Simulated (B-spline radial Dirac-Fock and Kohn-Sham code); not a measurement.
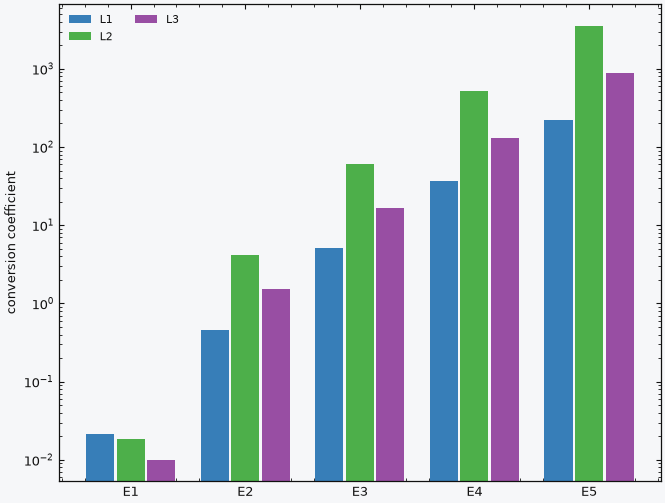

Fig. 1. Internal conversion coefficients by shell for electric multipoles at a transition energy of 158 keV (K and L shells). Species: darmstadtium (Z = 110). Computed with a B-spline radial atomic code: a Dirac–Hartree–Slater potential of the neutral atom, no hole, surface-current nucleus.

The shells shown sum to 0.0500 (E1), 6.13 (E2), 83.1 (E3), 685 (E4), 4660 (E5). The largest bar is L1 for E1, L2 for E2, L2 for E3, L2 for E4, L2 for E5. The K shell is closed at this energy.
